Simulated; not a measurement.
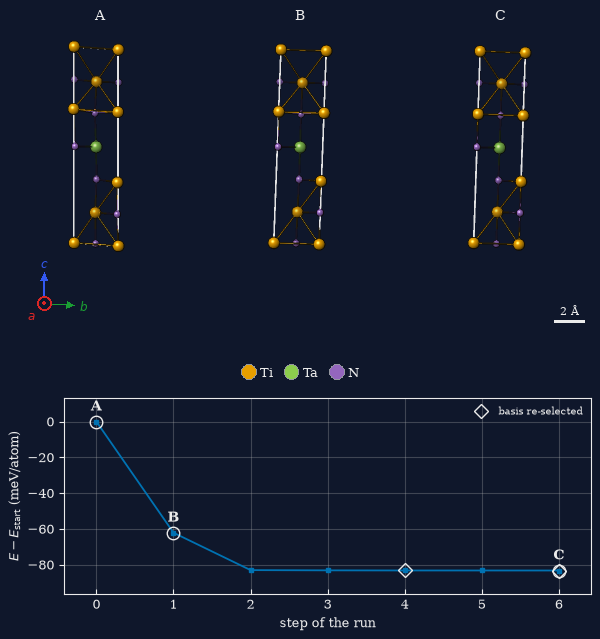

Frames of a relaxation of crystalline TaTi5N6 (a generated structure, set up in P1) (coarse preliminary run), marked on the history of the run. The picture is a ball-and-stick view of the cell of the calculation, seen along the a axis.

Computed with DFT PBE, scalar-relativistic, plane waves, PAW. (plane-wave cutoff 420 eV; k-point mesh 8 × 8 × 2; occupations gaussian; smearing width 0.2 eV; no spin polarisation; cell and atoms relaxed; force threshold 0.025 eV/Å; at most 60 steps)

**Describe the path.**

The energy falls by 83.2 meV per atom in 4 accepted moves (6 points after the start). Largest force component: 1.7 eV/Å at the start, 0.0016 eV/Å at the end. Pressure: −1.44 GPa at the start and −0.02 GPa at the end. At 2 points the geometry stayed and the basis and grid were re-selected for the new cell (energy shift of 0.1 meV per atom at most each time). A Ti atom moves most relative to the cell: 0.14 Å along [1 1 −2]. By element the largest moves are Ti 0.14 Å, N 0.12 Å, Ta 0.04 Å. Cell: a 3.087 → 3.029 Å (−1.9 %), b 2.967 → 3.029 Å (+2.1 %), c 13.144 → 12.842 Å (−2.3 %), α 94.0° → 90.0°, β 90.5° → 90.0°, γ 89.6° → 90.0°. Volume −1.9 %. Among the contacts that change: N–Ti 2.506 → 2.214 Å, Ta–Ti 3.344 → 3.080 Å, Ta–Ti 3.322 → 3.080 Å, Ti–Ti 3.184 → 2.988 Å. Among the angles between lasting bonds that change: Ti–N–Ta 99.4° → 91.0°, Ti–N–Ti 82.0° → 90.0°, Ti–N–Ti 81.5° → 89.0°. The space group (tolerance 0.01 Å) goes from P1 (No. 1) to P4/mmm (No. 123). The run took 87 s on 4 threads of Intel(R) Xeon(R) Platinum 8259CL CPU @ 2.50GHz (Skylake/Cascade Lake), with other jobs on the host, peak memory 0.83 GiB. Energy changes below include the shifts from bases selected anew. From step 0 to 1: a Ti atom moves most (0.07 Å), volume −1.3 %, energy −62.1 meV per atom. From step 1 to 6: a Ti atom moves most (0.09 Å), volume −0.6 %, energy −21.1 meV per atom.

```tsv
step	E − E(0), meV/atom	largest force component, eV/Å	pressure, GPa	volume, Å³/atom	note
0	0.00	1.7287	-1.44	10.007	
1	-62.11	1.1191	-0.17	9.878	
2	-83.00	0.1201	-0.20	9.825	
3	-83.13	0.0151	0.05	9.815	
4	-83.20	0.0154	0.06	9.815	same geometry, new basis
5	-83.20	0.0016	-0.02	9.817	
6	-83.22	0.0016	-0.02	9.817	same geometry, new basis
```
